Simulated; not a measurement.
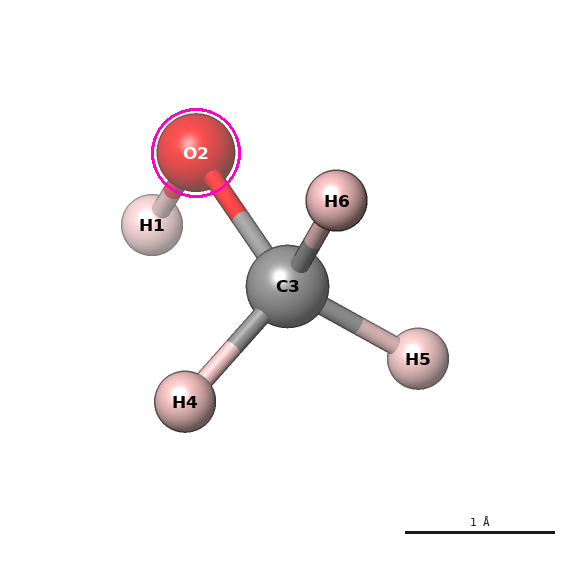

Orthographic view. Atoms fade into the background with distance from the viewer. The geometry was computed by an optimisation with PBE0-D4/def2-TZVP.

> Name the neighbours of the circled atom.

The circled atom is O2; it is bonded to H1, C3.

> Which two atoms are farthest apart in space?

H1 and H6, 2.82 Å.

> Which atom is farthest from the viewer?

H1, 1.4 Å behind the mean position.

> Which atom is nearest the viewer?

H6, 1.2 Å in front of the mean position.

Timing: a run of the PBE0-D4/def2-TZVP relaxation behind this (6 atoms in its input) needed 1.8 s of wall time on 4 threads of Arm Neoverse V2. The host was shared, so the time is rough. The program was a development build.
